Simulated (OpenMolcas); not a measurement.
**Run report: CuN3H11O (charge +2), single-point calculation (part 1 of 4)**

The run: single-point calculation of CuN3H11O, charge +2, multiplicity 2. Method and program: CASPT2/ANO-RCC-VDZ, DKH2 (OpenMolcas 26.06).

The geometry comes from this level: GFN2-xTB.

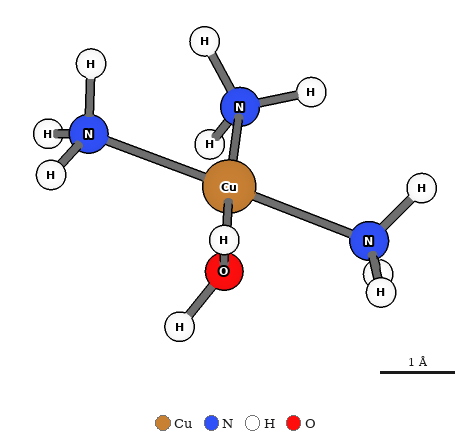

*The structure as given in the input (ball-and-stick view, seen at a tilt). Sticks mark near contacts.*

### Input
```
&GATEWAY
 BasisSet
 Cu.ANO-RCC-VDZ....
 Cu1 0.019200 -0.109040 0.005410 angstrom
 End of Basis
 BasisSet
 N.ANO-RCC-VDZ....
 N2 2.077490 -0.167190 -0.002480 angstrom
 N6 0.045640 1.885930 0.009750 angstrom
 N10 -2.047660 -0.109930 0.020630 angstrom
 End of Basis
 BasisSet
 H.ANO-RCC-VDZ....
 H3 2.484850 0.348680 -0.779260 angstrom
 H4 2.354730 -1.143060 -0.098040 angstrom
 H5 2.478090 0.182180 0.865290 angstrom
 H7 0.910620 2.252840 0.395650 angstrom
 H8 -0.718370 2.269250 0.558710 angstrom
 H9 -0.042380 2.231220 -0.941940 angstrom
 H11 -2.397520 0.116420 0.949590 angstrom
 H12 -2.435680 -1.014480 -0.238560 angstrom
 H13 -2.423400 0.573880 -0.633080 angstrom
 H15 -0.214510 -2.581620 -0.826180 angstrom
 H16 -0.185180 -2.613210 0.749140 angstrom
 End of Basis
 BasisSet
 O.ANO-RCC-VDZ....
 O14 0.094080 -2.121870 -0.034630 angstrom
 End of Basis
 RICD

&SEWARD
 Relativistic=R02E00

&RASSCF
 FileOrb=$CurrDir/step2.RasOrb
 Spin=2
 Nactel=9 0 0
 Inactive=29
 Ras2=5
 OrbListing=NoCore
 OrbAppear=Compact

&CASPT2
 IPEA=0
 Imaginary=0.1
```

Command:
```bash
export MOLCAS_MEM=1860
pymolcas step7.inp > step7.log
```

### The program's output
```
--- Start Module: gateway ---

                                              &GATEWAY

                       available to each process: 1.9 GB of memory, 1 thread

++    Symmetry information:
      ---------------------

                    Character Table for C1

                             E
                    a        1  x, y, xy, Rz, z, xz, Ry, yz, Rx, I
--

++    Basis set information:
      ----------------------

      Basis set label: CU.ANO-RCC...5S4P2D.

      Electronic valence basis set:
      ------------------
      Associated Effective Charge  29.000000 au
      Associated Actual Charge     29.000000 au
      Nuclear Model: Point charge

      Shell  nPrim  nBasis  Cartesian Spherical Contaminant
         s      21       5        X
         p      15       4        X
         d      10       2                 X

      Basis set label: N.ANO-RCC...3S2P.

      Electronic valence basis set:
      ------------------
      Associated Effective Charge   7.000000 au
      Associated Actual Charge      7.000000 au
      Nuclear Model: Point charge

      Shell  nPrim  nBasis  Cartesian Spherical Contaminant
         s      14       3        X
         p       9       2        X

      Basis set label: H.ANO-RCC...2S.

      Electronic valence basis set:
      ------------------
      Associated Effective Charge   1.000000 au
      Associated Actual Charge      1.000000 au
      Nuclear Model: Point charge

      Shell  nPrim  nBasis  Cartesian Spherical Contaminant
         s       8       2        X

      Basis set label: O.ANO-RCC...3S2P.

      Electronic valence basis set:
      ------------------
      Associated Effective Charge   8.000000 au
      Associated Actual Charge      8.000000 au
      Nuclear Model: Point charge

      Shell  nPrim  nBasis  Cartesian Spherical Contaminant
         s      14       3        X
         p       9       2        X
--

++    Molecular structure info:
      -------------------------

                    ************************************************
                    **** Cartesian Coordinates / bohr, angstrom ****
                    ************************************************

     Center  Label                x              y              z                     x              y              z
        1      CU1              0.036283      -0.206056       0.010223              0.019200      -0.109040       0.005410
        2      N2               3.925887      -0.315943      -0.004687              2.077490      -0.167190      -0.002480
        3      N6               0.086247       3.563891       0.018425              0.045640       1.885930       0.009750
        4      N10             -3.869517      -0.207738       0.038985             -2.047660      -0.109930       0.020630
        5      H3               4.695686       0.658910      -1.472588              2.484850       0.348680      -0.779260
        6      H4               4.449795      -2.160070      -0.185269              2.354730      -1.143060      -0.098040
        7      H5               4.682911       0.344270       1.635161              2.478090       0.182180       0.865290
        8      H7               1.720822       4.257251       0.747670              0.910620       2.252840       0.395650
        9      H8              -1.357523       4.288261       1.055809             -0.718370       2.269250       0.558710
       10      H9              -0.080087       4.216395      -1.780009             -0.042380       2.231220      -0.941940
       11      H11             -4.530656       0.220002       1.794465             -2.397520       0.116420       0.949590
       12      H12             -4.602768      -1.917089      -0.450813             -2.435680      -1.014480      -0.238560
       13      H13             -4.579562       1.084476      -1.196348             -2.423400       0.573880      -0.633080
       14      H15             -0.405365      -4.878555      -1.561254             -0.214510      -2.581620      -0.826180
       15      H16             -0.349939      -4.938251       1.415669             -0.185180      -2.613210       0.749140
       16      O14              0.177785      -4.009753      -0.065441              0.094080      -2.121870      -0.034630

                    *************************************************
                    **** InterNuclear Distances / bohr, angstrom ****
                    *************************************************

     Atom centers         bohr        angstrom
   16 O14      14 H15     1.825469        0.965997
   16 O14      15 H16     1.826004        0.966280
    8 H7        3 N6      1.919475        1.015742
    9 H8        3 N6      1.919726        1.015875
   10 H9        3 N6      1.920362        1.016212
    5 H3        2 N2      1.922931        1.017571
    7 H5        2 N2      1.923036        1.017627
   12 H12       4 N10     1.923394        1.017816
   13 H13       4 N10     1.923546        1.017897
   11 H11       4 N10     1.924000        1.018137
    6 H4        2 N2      1.925589        1.018978
   15 H16      14 H15     2.978038        1.575910
   13 H13      12 H12     3.092856        1.636669
    9 H8        8 H7      3.093884        1.637213
   12 H12      11 H11     3.100586        1.640759
   10 H9        8 H7      3.103885        1.642505
    7 H5        6 H4      3.104840        1.643010
    6 H4        5 H3      3.108746        1.645078
   10 H9        9 H8      3.111088        1.646317
   13 H13      11 H11     3.113626        1.647660
    7 H5        5 H3      3.123662        1.652971
    3 N6        1 CU1     3.770287        1.995150
   16 O14       1 CU1     3.807081        2.014620
    2 N2        1 CU1     3.891185        2.059126
    4 N10       1 CU1     3.905906        2.066916
   16 O14       6 H4      4.656796        2.464270
   10 H9        1 CU1     4.772477        2.525486
    9 H8        1 CU1     4.820252        2.550767
    8 H7        1 CU1     4.827277        2.554485
    6 H4        1 CU1     4.830681        2.556286
   11 H11       1 CU1     4.921583        2.604389
   13 H13       1 CU1     4.942399        2.615405
   14 H15       1 CU1     4.949428        2.619125
   15 H16       1 CU1     4.951578        2.620262
    7 H5        1 CU1     4.953225        2.621134
    5 H3        1 CU1     4.965575        2.627669
   12 H12       1 CU1     4.965983        2.627885
    8 H7        7 H5      4.987286        2.639158
   13 H13       9 H8      5.071291        2.683611
    8 H7        2 N2      5.132490        2.715997
    8 H7        5 H3      5.169857        2.735770
   11 H11       9 H8      5.212017        2.758081
   16 O14      12 H12     5.232728        2.769041
    9 H8        4 N10     5.249576        2.777956
   14 H15      12 H12     5.255621        2.781155
   16 O14       2 N2      5.262717        2.784910
   13 H13       3 N6      5.421526        2.868948
    3 N6        2 N2      5.458616        2.888575
    4 N10       3 N6      5.465681        2.892314
   13 H13      10 H9      5.513153        2.917435
   15 H16      12 H12     5.540553        2.931934
   16 O14       4 N10     5.553997        2.939049
    5 H3        3 N6      5.648802        2.989217
--

            Nuclear Potential Energy            422.81084457 au

--- Stop Module: gateway /rc=_RC_ALL_IS_WELL_ ---
--- Module gateway spent 1 second ---

--- Start Module: seward ---

                                              &SEWARD

                       available to each process: 1.9 GB of memory, 1 thread

               SEWARD will generate:
                  Multipole Moment integrals up to order  2
                  Kinetic Energy integrals
                  Nuclear Attraction integrals (point charge)
                  One-Electron Hamiltonian integrals
                  Velocity integrals
                  Relativistic Douglas-Kroll-Hess integrals:
                    - Parametrization         : EXP
                    - DKH order of Hamiltonian: 2
                    - DKH order of Properties : 0
                         - multipole moment operators
                         - electric potential operators
                         - contact operators
                  Orbital angular momentum around (  0.0512  -0.2526   0.0026 )
                  Velocity quadrupole around (  0.0512  -0.2526   0.0026 )
                  Atomic mean-field integrals
                  RI decomposed two-electron repulsion integrals stored Cholesky style
                   - acCD auxiliary basis
                   - CD Threshold:   1.00E-04

                   Integrals are discarded if absolute value <: 1.00E-14
                   Integral cutoff threshold is set to       <: 1.00E-16

            Nuclear Potential Energy            422.81084457 au

      Basis set specifications :
      Symmetry species         a
      Basis functions           85

--- Stop Module: seward /rc=_RC_ALL_IS_WELL_ ---
--- Module seward spent 2 seconds ---

--- Start Module: rasscf ---

                                              &RASSCF

                       available to each process: 1.9 GB of memory, 1 thread

      Header of the ONEINT file:
      --------------------------

      OrdInt status: non-squared

      Cartesian coordinates in angstrom:
      -----------------------------------------------------
      No.  Label        X            Y            Z
      -----------------------------------------------------
       1   CU1        0.01920000  -0.10904000   0.00541000
       2   N2         2.07749000  -0.16719000  -0.00248000
       3   N6         0.04564000   1.88593000   0.00975000
       4   N10       -2.04766000  -0.10993000   0.02063000
       5   H3         2.48485000   0.34868000  -0.77926000
       6   H4         2.35473000  -1.14306000  -0.09804000
       7   H5         2.47809000   0.18218000   0.86529000
       8   H7         0.91062000   2.25284000   0.39565000
       9   H8        -0.71837000   2.26925000   0.55871000
      10   H9        -0.04238000   2.23122000  -0.94194000
      11   H11       -2.39752000   0.11642000   0.94959000
      12   H12       -2.43568000  -1.01448000  -0.23856000
      13   H13       -2.42340000   0.57388000  -0.63308000
      14   H15       -0.21451000  -2.58162000  -0.82618000
      15   H16       -0.18518000  -2.61321000   0.74914000
      16   O14        0.09408000  -2.12187000  -0.03463000
      -----------------------------------------------------
      Nuclear repulsion energy =  422.81084457

++    Wave function specifications:
      -----------------------------

      Number of closed shell electrons          58
      Number of electrons in active shells       9
      Max number of holes in RAS1 space          0
      Max nr of electrons in RAS3 space          0
      Number of inactive orbitals               29
      Number of active orbitals                  5
      Number of secondary orbitals              51
      Spin quantum number                      0.5
      State symmetry                             1
--

++    Orbital specifications:
      -----------------------

      Symmetry species                           1
                                                 a
      Frozen orbitals                            0
      Inactive orbitals                         29
      Active orbitals                            5
      RAS1 orbitals                              0
      RAS2 orbitals                              5
      RAS3 orbitals                              0
      Secondary orbitals                        51
      Deleted orbitals                           0
      Number of basis functions                 85
--

++    CI expansion specifications:
      ----------------------------

      Number of CSFs                             5
      Number of determinants                     5
      Number of root(s) required                 1
      Root chosen for geometry opt.              1
      CI root used                               1

      highest root included in the CI            1
      max. size of the explicit Hamiltonian      5
--

++    Optimization specifications:
      ----------------------------

      RASSCF algorithm: LK RI/DF
      Maximum number of macro iterations       200
      Maximum number of SX iterations          100
      Threshold for RASSCF energy            1.000E-08
      Threshold for max MO rotation          1.000E-01
      Threshold for max BLB element          1.000E-04
      Level shift parameter                  5.000E-01
      Make Quasi-Newton update
--

      The MO-coefficients are taken from the file:
      step2.RasOrb
      Title: RASSCF average (pseudo-natural) orbitals

      Total molecular charge    2.00

      ************************************************************************************************************************
      *                                            Wave function control section                                             *
      ************************************************************************************************************************

                                         RASSCF iterations: Energy and convergence statistics
                                         ----------------------------------------------------

          iter iter root      energy       change     param      element    value   shift minimum  type update hh:mm:ss
 Nr of preliminary CI iterations:   1
      Total energies have been shifted. Add                -1000.00 au
        1   1   10    1  -897.41697865    0.00E+00   8.34E-03   28  82 1 -3.04E-02*  0.22   0.00    SX    NO    0:00:00
        2   1   17    1  -897.41817243   -1.19E-03*  1.35E-02   34  82 1  5.40E-03*  0.22   0.00    SX    NO    0:00:00
        3   1   14    1  -897.41827801   -1.06E-04* -7.86E-03   33  81 1 -2.62E-03*  0.22   0.00    SX    NO    0:00:00
        4   1   13    1  -897.41829221   -1.42E-05* -9.33E-03   30  80 1 -2.03E-03*  0.22   0.00    SX    NO    0:00:00
        5   1   13    1  -897.41829425   -2.04E-06* -9.08E-03   31  79 1  2.19E-03*  0.22   0.56    SX   YES    0:00:00
        6   1   13    1  -897.41829442   -1.77E-07* -9.66E-03   31  79 1 -2.39E-03*  0.22   0.51    SX   YES    0:00:00
        7   1   12    1  -897.41829410    3.26E-07* -7.05E-03   31  79 1  2.46E-03*  0.22   0.49    SX   YES    0:00:00
        8   1   11    1  -897.41829815   -4.05E-06* -2.19E-03   31  79 1 -1.15E-03*  0.22   0.69    QN   YES    0:00:00
        9   1    8    1  -897.41829921   -1.06E-06* -2.46E-05   33  41 1  4.06E-05   0.22   1.02    QN   YES    0:00:00
       10   1    7    1  -897.41829922   -1.05E-08*  1.93E-05   33  41 1  1.91E-05   0.22   1.17    QN   YES    0:00:00
       11   1    4    1  -897.41829922   -2.17E-09   1.14E-05   30  80 1  3.24E-06   0.22   1.01    QN   YES    0:00:00
      Convergence after 11 iterations
       12   1    4    1  -897.41829922    3.41E-12   1.14E-05   30  80 1  8.58E-07   0.22   1.01    QN   YES    0:00:00

      ************************************************************************************************************************
                                                      Wave function printout:
                       occupation of active orbitals, and spin coupling of open shells (u,d: Spin up or down)
      ************************************************************************************************************************

      Note: transformation to natural orbitals
      has been made, which may change the order of the CSFs.

      printout of CI-coefficients larger than  0.05 for root  1
      energy=   -1897.418299
      conf/sym  11111     Coeff  Weight
             1  2222u   1.00000 1.00000

      Natural orbitals and occupation numbers for root  1
      sym 1:   2.000000   2.000000   2.000000   2.000000   1.000000

      ************************************************************************************************************************
      *                                                    Final results                                                     *
      ************************************************************************************************************************

++    Final optimization conditions:
      ------------------------------

      Average CI energy                           -1897.41829922
      RASSCF energy for state  1                  -1897.41829922
      Super-CI energy                                -0.00000000
      RASSCF energy change                            0.00000000
      Max change in MO coefficients               1.112E-05
      Max non-diagonal density matrix element     1.138E-05
      Maximum BLB matrix element                  8.578E-07
      (orbital pair  30,  80 in symmetry   1)
      Norm of electronic gradient            2.421E-06
--

      Final state energy(ies):
      ------------------------

::    RASSCF root number  1 Total energy:  -1897.41829922

++    Molecular orbitals:
      -------------------

      Pseudonatural active orbitals and approximate occupation numbers

      MOLECULAR ORBITALS FOR SYMMETRY SPECIES 1: a
```

Timing: the OpenMolcas run behind this (16 atoms in its input) took 9 s (wall time) on one thread of Arm Neoverse V2. The host was shared, so the time is rough.
